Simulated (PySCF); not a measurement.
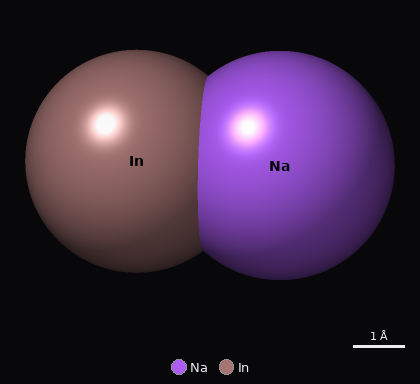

A diatomic species, drawn at its CCSD(T)/STO-3G (UHF) bond length. The species has charge +1 and is a spin doublet. Singly occupied orbitals: σ↑. Program: PySCF 2.14.0; non-relativistic.

Give the equilibrium distance, the harmonic wavenumber and the dissociation energy to ground-configuration atoms with BP86/STO-3G (UKS); CCSD(T)/STO-3G (UHF); CCSD/STO-3G (UHF); M06-2X/STO-3G (UKS); MP2/STO-3G (UHF); PBE/STO-3G (UKS); PBE0/STO-3G (UKS); SCS-MP2/STO-3G (UHF); r2SCAN/STO-3G (UKS).

The species is InNa(+).

```csv
level,r_e (Å),ω_e (cm⁻¹),D_e (eV)
BP86/STO-3G (UKS),2.793,241,1.90
CCSD(T)/STO-3G (UHF),2.823,268,1.70
CCSD/STO-3G (UHF),2.824,268,1.70
M06-2X/STO-3G (UKS),2.793,250,1.82
MP2/STO-3G (UHF),2.826,270,1.73
PBE/STO-3G (UKS),2.784,243,2.00
PBE0/STO-3G (UKS),2.799,253,1.89
SCS-MP2/STO-3G (UHF),2.827,269,1.72
r2SCAN/STO-3G (UKS),2.805,253,1.84
```
